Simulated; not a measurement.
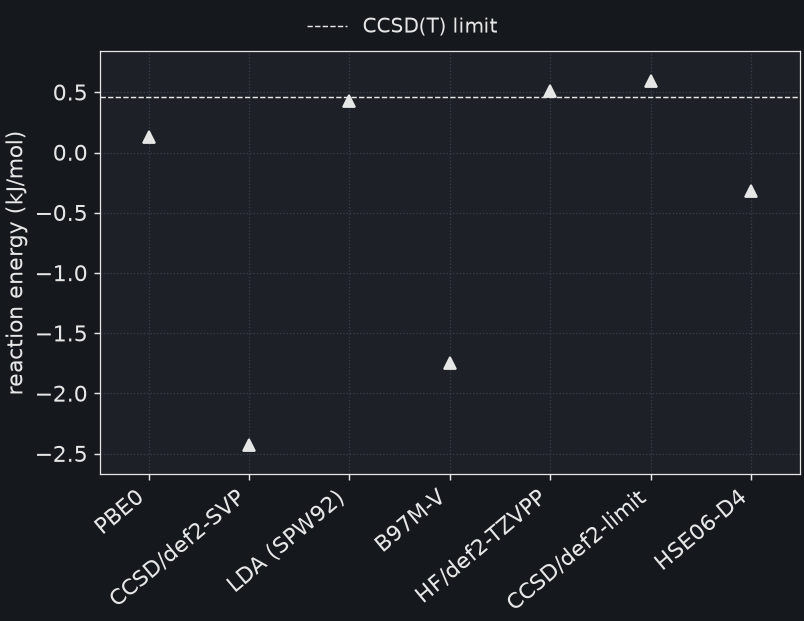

Electronic reaction energy of C₂H₄AlI ([I][Al]1[CH2][CH2]1) + CH₄BBrSi (Br[SiH]1BC1) → C₂H₄AlBr ([Br][Al]1[CH2][CH2]1) + CH₄BISi (I[SiH]1BC1) (SMILES in brackets) at several levels (functionals in def2-TZVPP unless a basis is named), isolated molecules at PBE0-D4 triple-zeta geometries, minima by their frequencies, no zero-point or thermal terms. The line is frozen-core CCSD(T) at the basis limit (MP2 extrapolated from triple and quadruple zeta, plus CCSD(T) less MP2 in a smaller set). No dispersion term is added to PBE0. The distance of CCSD/def2-SVP to the limit includes basis error. Core potentials past Kr.

### What range do the values span, the line included?

From −2.4 kJ/mol (CCSD/def2-SVP) to 0.6 kJ/mol (CCSD/def2-limit).

### Give the values.

| level | kJ/mol | less CCSD(T) limit |
| --- | --- | --- |
| PBE0 | 0.1 | −0.3 |
| CCSD/def2-SVP | −2.4 | −2.9 |
| LDA (SPW92) | 0.4 | 0.0 |
| B97M-V | −1.7 | −2.2 |
| HF/def2-TZVPP | 0.5 | 0.1 |
| CCSD/def2-limit | 0.6 | 0.1 |
| HSE06-D4 | −0.3 | −0.8 |
| CCSD(T) limit | 0.5 | 0.0 |

Known limits of this run: no scalar relativity up to krypton; outer-core shells are correlated without core-valence functions, which makes the correlated values less sure; spin-orbit coupling is left out, and with I it can shift these values.
